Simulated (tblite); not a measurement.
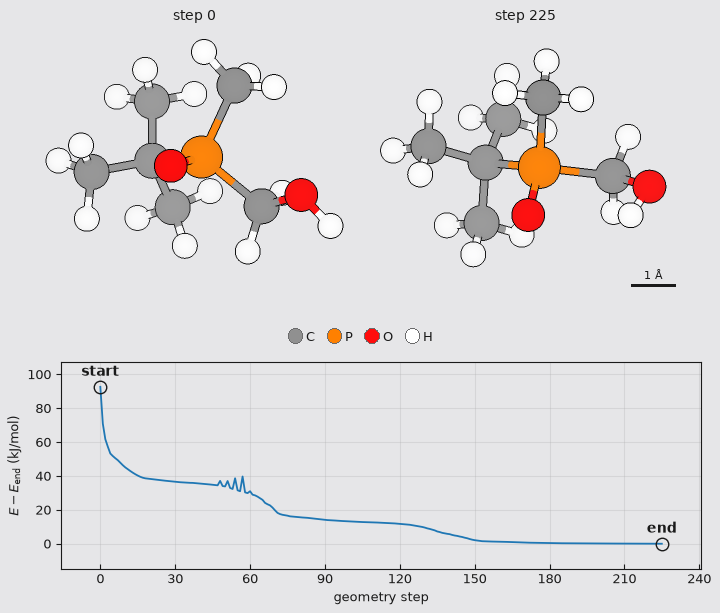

First and last geometry of a relaxation of C₆H₁₅O₂P, with the history of the run. Style: ball-and-stick. Shown at a tilt.

The calculation used GFN2-xTB geometry optimisation, gas phase in tblite. 

> What do the curves and the structures tell?

It converged. The atom that moves furthest after the best rigid fit is an H atom (1.75 Å). Largest moves by element: H 1.75 Å, O 1.37 Å, C 1.03 Å, P 0.31 Å. Some distances before and after: C–P 1.815 → 1.862 Å, C–P 1.833 → 1.867 Å, C–H 1.119 → 1.089 Å, C–O 1.380 → 1.399 Å. Among the angles between lasting bonds that change: P–C–H 105.3° → 112.6°, P–C–H 106.9° → 113.2°, C–C–P 106.6° → 112.1°. Among other motions, groups turn about C–O by about 120°, C–P by about 65°, C–C by about 25°. After 225 geometry steps the energy has fallen by 92.6 kJ/mol.

The GFN2-xTB geometry optimisation behind this (24 atoms in its input) took 1.6 s on one thread of Intel Xeon 6975P-C, with a peak memory of 0.18 GiB. The host was shared with other jobs, which can slow a run.
